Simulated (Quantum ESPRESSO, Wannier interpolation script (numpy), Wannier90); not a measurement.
# Hall response across a series of ordered alloys, starting from Ni, part 2 of 2

Aim: follow the Hall response as one element replaces the other on one lattice, starting from Ni.

Quantum ESPRESSO and Wannier90; PBE, plane waves, spinors with spin–orbit coupling; Wannier interpolation.

So far. Step 6 (Interpolation on dense meshes): On the meshes from coarse to fine the spin Hall component z:xy at 300 K reads 1264, 1289 and 1274 (hbar/e) S/cm. The last step changes it by about 1 %, so at the Fermi energy the sum has settled for this model. Step 7 (Self-consistent run, Quantum ESPRESSO): The run ends ferromagnetic, in the typed pattern.

### Step 8. Wannier90

Level of this step: PBE plane-wave DFT on spinors with spin-orbit coupling, PseudoDojo norm-conserving fully relativistic potentials; Wannier functions (Wannier90).

Wannier90 is run for this member, with no localisation steps.

Input file w.win:

```
num_wann = 72
num_bands = 146
exclude_bands = 1-32
dis_win_max = 71.81
dis_froz_max = 23.11
dis_num_iter = 40
dis_conv_tol = 1e-7
dis_mix_ratio = 0.8
num_iter = 0
conv_tol = 1e-6
conv_window = 4
num_print_cycles = 50
guiding_centres = true
spinors = true
spn_formatted = true
write_u_matrices = true
begin projections
f=0.000000,0.000000,0.000000:s;p;d
f=0.500000,0.500000,0.000000:s;p;d
f=0.500000,0.000000,0.500000:s;p;d
f=0.000000,0.500000,0.500000:s;p;d
end projections
begin unit_cell_cart
ang
 3.63222104 0.00000000 0.00000000
 0.00000000 3.63222104 0.00000000
 0.00000000 0.00000000 3.63222104
end unit_cell_cart
begin atoms_frac
Pt 0.00000000 0.00000000 0.00000000
Ni 0.50000000 0.50000000 0.00000000
Ni 0.50000000 0.00000000 0.50000000
Ni 0.00000000 0.50000000 0.50000000
end atoms_frac
mp_grid = 4 4 4
begin kpoints
 0.0000000000 0.0000000000 0.0000000000
 0.0000000000 0.0000000000 0.2500000000
 0.0000000000 0.0000000000 0.5000000000
 ... (the rest of the uniform mesh)
end kpoints
```

Launch:

```sh
$ OMP_NUM_THREADS=1 mpirun -n 4 wannier90.x w > wannier90.out
```

Log:

```text
[excerpt: banners, tables of k-points and intermediate centres left out]
                                    SYSTEM
                                    ------
                              Lattice Vectors (Ang)
                    a_1     3.632221   0.000000   0.000000
                    a_2     0.000000   3.632221   0.000000
                    a_3     0.000000   0.000000   3.632221
                   Unit Cell Volume:      47.92000  (Ang^3)
                        Reciprocal-Space Vectors (Ang^-1)
                    b_1     1.729847   0.000000   0.000000
[...]
 All done: wannier90 exiting
```

Wannier90's subspace iteration was stopped at its cap, which is common practice; the check of the interpolation is the first test of the model.

Read from the output:

```
gauge-invariant spread : 40.07 Å²
diagonal spread        : 6.33e-5 Å²
off-diagonal spread    : 33.78 Å²
total spread           : 73.85 Å²
```

Interpolated by postw90 (geninterp) along a path through the zone, the model misses the run's bands near the Fermi energy by 4.9 meV r.m.s. (39 meV at most).

### Step 9. Interpolation on dense meshes

The same sums are made on Wannier90's model.

Input file berry.in:

```
seed = w
model = wannier90
reduce_mesh = true
fermi_energy = 20.11488
temperature = 300
threads = 4
electrons = 40
moments = -0.000 0.000 0.340  0.000 -0.000 0.739  0.000 0.000 0.744  0.000 0.000 0.744
meshes = 16 16 16  32 32 32  48 48 48
outer_window = 10.4 71.81
frozen_window = 10.4 23.11
broadening = 0.05
plane = -0.5 -0.0 -0.5  1 0 0  0 0 1
plane_points = 61
node_window = 0.2
node_mesh = 10
```

Launch:

```sh
$ python berry.py berry.in
```

Log:

```text
Wannier interpolation of Berry-phase quantities

 bands 146, functions 72, k-points 64 (4 4 4), neighbours 6
 states in the outer window: 142 to 144; frozen: 44 to 48
 subspace: Omega_I = 40.0742 A^2 [...]; least singular value of the projections 1.75e-01; [...]; share on the trial orbitals 0.9773
 total spread 73.8524 A^2
   n      centre (A)                     spread (A^2)
   1    0.0000    0.0000    0.0000     1.9597
   2    0.0000    0.0000    0.0000     1.9574
   3    0.0000    0.0000    0.0000     1.9426
   4    0.0000    0.0000    0.0000     1.9468
   5    0.0000    0.0000    0.0000     1.9427
   6    0.0000    0.0000    0.0000     1.9468
[...]
sums are averaged over 16 operations of the point group (8 with time reversal)
 Fermi level of the model for 40 electrons at 300 K: 20.1217 eV (+7 meV from the typed one)
 model ready after 18 s

 anomalous Hall conductivity at the Fermi level (S/cm)
   mesh            T = 0: yz          zx          xy    |  T: yz          zx          xy       seconds   points summed
   16   16   16          0.0         0.0      2694.2  |         0.0         0.0      2081.3      16.5      4096
   32   32   32          0.0         0.0     29195.9  |         0.0         0.0      3380.0      19.4      4800
   48   48   48          0.0         0.0      2730.7  |         0.0         0.0      2049.3      49.5     12544
 mesh 16 16 16: spin Hall z:xy x:yz y:zx    1419.2    2693.5    2206.8; orbital    1854.7    1821.7    1806.8; Nernst   0.000   0.000  -5.175
 mesh 32 32 32: spin Hall z:xy x:yz y:zx    1477.4    2766.3    2193.8; orbital    1656.6    1838.2    1855.1; Nernst   0.000   0.000  -9.145
 mesh 48 48 48: spin Hall z:xy x:yz y:zx    1489.5    2880.0    2450.9; orbital    1659.3    1792.6    1822.8; Nernst   0.000   0.000  -7.490
 largest part removed by the averaging on the shifted mesh 16 16 16 (noise of model and mesh): ahc 22, shc 118, ohc 149

 at the Fermi level, T = 300 K: states below 40.000, density of states 7.225 /eV a cell
 anomalous Nernst conductivity yz zx xy (A/(m K)):     0.000     0.000    -7.490
 plasma energies xx yy zz (eV):    5.033    5.033    4.984
 spin moment of the model (muB):    0.000    0.000    2.422
 orbital moment about the atoms (muB):   0.0000   0.0000   0.2381
 spin Hall conductivity ((hbar/e) S/cm); rows current, columns field
   x         0.0        0.0        0.0
             0.0        0.0     2880.0
             0.0    -2450.9        0.0
   y         0.0        0.0    -2880.0
             0.0        0.0        0.0
          2450.9        0.0        0.0
   z         0.0     1489.5        0.0
         -1489.5        0.0        0.0
             0.0        0.0        0.0
 orbital (atom-centred) Hall conductivity ((hbar/e) S/cm); rows current, columns field
   x         0.0        0.0        0.0
             0.0        0.0     1792.6
             0.0    -1822.8        0.0
   y         0.0        0.0    -1792.6
             0.0        0.0        0.0
          1822.8        0.0        0.0
   z         0.0     1659.3        0.0
         -1659.3        0.0        0.0
             0.0        0.0        0.0
[...]
curvature map on 61 x 61 points: largest |Omega| x y z (A^2)      785.8        0.0     1054.2

 touching points of neighbouring bands within 0.2 eV: 40 found (26 s; the search isn't exhaustive)
    k (fractional)              lower band  E-EF (eV)  Chern number
  -0.3846  -0.2628   0.0418       40      -0.087 line or unresolved
  -0.2628  -0.3846   0.0418       40      -0.087 line or unresolved
   0.2306   0.2309   0.5000       41      -0.005 line or unresolved
  -0.4840  -0.1831   0.0000       42       0.060 line or unresolved
  -0.1831  -0.4840   0.0000       42       0.060 line or unresolved
  -0.4893  -0.4893  -0.3880       40       0.172       +1
   0.1113   0.0344   0.0000       34      -0.166 line or unresolved
   0.0344   0.1113   0.0000       34      -0.166 line or unresolved
   0.3145   0.0213   0.5000       40      -0.186 line or unresolved
   0.0213   0.3145   0.5000       40      -0.186 line or unresolved
  -0.1530   0.0000   0.1917       38      -0.056 line or unresolved
   0.0000  -0.1530   0.1917       38      -0.056 line or unresolved
  -0.4364  -0.4809  -0.2639       40       0.062 line or unresolved
  -0.4809  -0.4364  -0.2639       40       0.062 line or unresolved
  -0.2264  -0.4817  -0.3629       38      -0.198       +1
  -0.4817  -0.2264  -0.3629       38      -0.198       +1
  -0.4922   0.3783  -0.2782       38      -0.098       -1
   0.3783  -0.4922  -0.2782       38      -0.098       -1
   0.1933   0.5000  -0.3684       39      -0.112       -1
   0.5000   0.1933  -0.3684       39      -0.112       -1
   0.1331   0.1240   0.0000       39       0.160 line or unresolved
   0.0330  -0.0729   0.0000       32      -0.159 line or unresolved
  -0.0729   0.0330   0.0000       32      -0.159 line or unresolved
  -0.0876  -0.0754   0.0000       34      -0.144 line or unresolved
  -0.0884  -0.0769  -0.5000       41      -0.185 line or unresolved
  -0.5000  -0.4245   0.3500       38      -0.029       -1
  -0.4245  -0.5000   0.3500       38      -0.029       -1
   0.3901   0.0000  -0.2762       41      -0.019 line or unresolved
   0.0000   0.3901  -0.2762       41      -0.019 line or unresolved
  -0.1657  -0.3651   0.5000       40      -0.055 line or unresolved
  -0.3651  -0.1657   0.5000       40      -0.055 line or unresolved
  -0.4922  -0.3783  -0.2782       38      -0.098       -1
  -0.3783  -0.4922  -0.2782       38      -0.098       -1
  -0.1106   0.0000   0.3276       40      -0.162       +1
   0.0000  -0.1106   0.3276       40      -0.162       +1
  -0.3901   0.0000   0.2762       41      -0.019 line or unresolved
   0.0000  -0.3901   0.2762       41      -0.019 line or unresolved
   0.2264  -0.4817  -0.3629       38      -0.198       +1
  -0.4817   0.2264  -0.3629       38      -0.198       +1
  -0.3956  -0.3956  -0.3929       39       0.034       +1

 done after 155 s
```

Elapsed: 2.6 min, on 4 threads; peak memory 0.98 GiB.

The model follows the run's bands within 1.5 eV of the Fermi energy to 4.9 meV r.m.s. and 39 meV at worst, inside the 50 and 400 meV that were set as limits.

On the meshes from coarse to fine the Hall conductivity along the spin axis at 300 K reads 2081, 3380 and 2049 S/cm. The last step changes it by about 65 %, so the sum is not converged.

On the meshes from coarse to fine the spin Hall component z:xy at 300 K reads 1419, 1477 and 1490 (hbar/e) S/cm. The last step changes it by under 1 %, so at the Fermi energy the sum has settled for this model.

### Step 10. The other members

The remaining members follow the same steps, on meshes that follow the cell. Their meshes and the values on the three meshes of the zone sum are listed; a run whose values don't stand shows the reason.

```csv
run,SCF mesh,Wannier mesh,finest sum,net moment (μB),"Hall value where the run is magnetic, else spin Hall, on the three meshes"
"share of Pt 1/2, layers",8×8×6,5×5×4,90×90×72,1.08,"961, 1112, 1069"
share of Pt 3/4,6×6×6,4×4×4,48×48×48,0.69,the model's moment is off
share of Pt 1,9×9×9,6×6×6,138×138×138,0.00,"2163, 2163, 2163"
```

### Step 11. Side by side

```csv
run,spin Hall conductivity ((hbar/e) S/cm),"miss along the path near the Fermi energy, r.m.s. (eV)"
share of Pt 0,1274,0.0176
share of Pt 1/4,1490,0.0049
"share of Pt 1/2, layers",1406,0.0246
share of Pt 1,2163,0.0055
```

The runs together. The spin Hall conductivity by shift of the Fermi energy, zero at the neutral filling; values in (hbar/e) S/cm:

```csv
shift of the Fermi energy (eV),share of Pt 0,share of Pt 1/4,"share of Pt 1/2, layers",share of Pt 1
-1.50,-634,-659,-463,-429
-1.25,-295,-572,-261,-51.8
-1.00,244,195,232,250
-0.75,974,1020,601,524
-0.50,238,1383,1366,866
-0.25,429,1119,1070,1409
0.00,1274,1490,1406,2163
0.25,687,1764,1514,2017
0.50,243,1098,1014,1610
0.75,158,476,555,1217
1.00,116,250,417,878
1.25,90.4,170,362,702
1.50,72.6,123,322,587
```

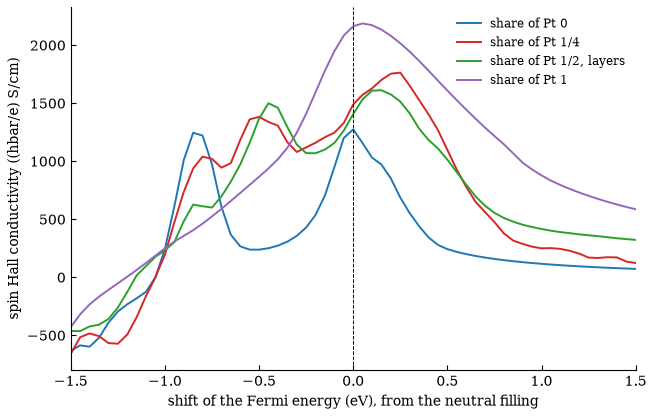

Spin Hall conductivity, plotted against shift of the Fermi energy.

### Step 12. What came out

```yaml
spin_hall_conductivity_z_xy_share_of_pt_0: 1274 (hbar/e) S/cm
spin_hall_conductivity_z_xy_share_of_pt_1_over_4: 1490 (hbar/e) S/cm
spin_hall_conductivity_z_xy_share_of_pt_1_over_2_layers: 1406 (hbar/e) S/cm
spin_hall_conductivity_z_xy_share_of_pt_1: 2163 (hbar/e) S/cm
```

Along the series the spin Hall conductivity reads 1274, 1490, 1406 and 2163 (hbar/e) S/cm ; its largest size is found for share of Pt 1. The cells are built from the volumes of the elements and weren't relaxed. In doubt for share of Pt 1/4: the Hall value (not converged in the mesh). The net moments of the self-consistent runs, an atom, are 0.72 μB (share of Pt 0), 0.61 μB (share of Pt 1/4), 0.54 μB (share of Pt 1/2, layers), 0.17 μB (share of Pt 3/4) and 0.00 μB (share of Pt 1). The runs did not all end in the same magnetic state: ferromagnetic (share of Pt 0), ferromagnetic (share of Pt 1/4), ferromagnetic (share of Pt 1/2, layers) and non-magnetic (time reversal kept) (share of Pt 1). Only the intrinsic part is computed; wherever there are carriers, scattering adds side-jump and skew parts of either sign. The atoms were not relaxed.

[Logs and program files are shortened in this print: banners, set-up blocks, solver, clock and traceback lines can be left out without a mark of their own.]

[Logs are printed without paths, hosts, clocks, repeated set-up lines and the standing remarks that a program may print on its own settings, such as how far it seeks lower states.]

[Hosts, paths, dates, database ids (printed as entryN), source tags and the programs' standing remarks are cut or masked in the printed files.]

[Where a cell is said to come from a database of computed structures, the database is the Materials Project.]

[Lattice constants of own cells that a recipe calls measured were typed without a cited source.]

[This study's Quantum ESPRESSO runs used version 7.5.]
